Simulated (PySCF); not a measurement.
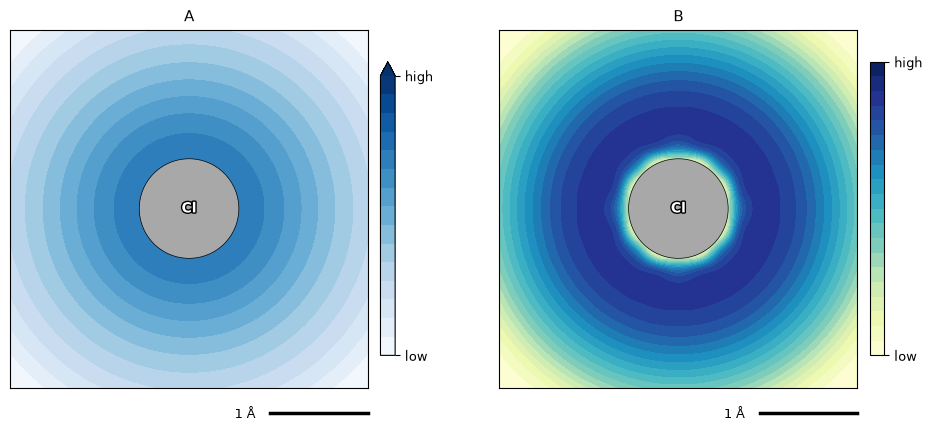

Cl (charge −1): 2 fields on a plane that holds the molecular axis, with unlabelled colour scales. Grey discs cover the atomic cores.

Geometry: atom.

All numbers below come from PBE0/pcSseg-1 Cl:us-pcSseg-1, SCF density, gas phase, X2C in PySCF 2.14.0.

```xyz
1

Cl    0.0000    0.0000    0.0000
```

Question: The panels show electron density and electron localisation function in some order. Assign them.

Answer: Panel A: electron density. Panel B: electron localisation function.

Time and hardware: the PBE0/pcSseg-1 Cl:us-pcSseg-1 NMR shielding run behind this took 0.8 s on one thread of Intel Xeon Platinum 8488C, with a peak memory of 0.23 GiB. The host was shared with other jobs.
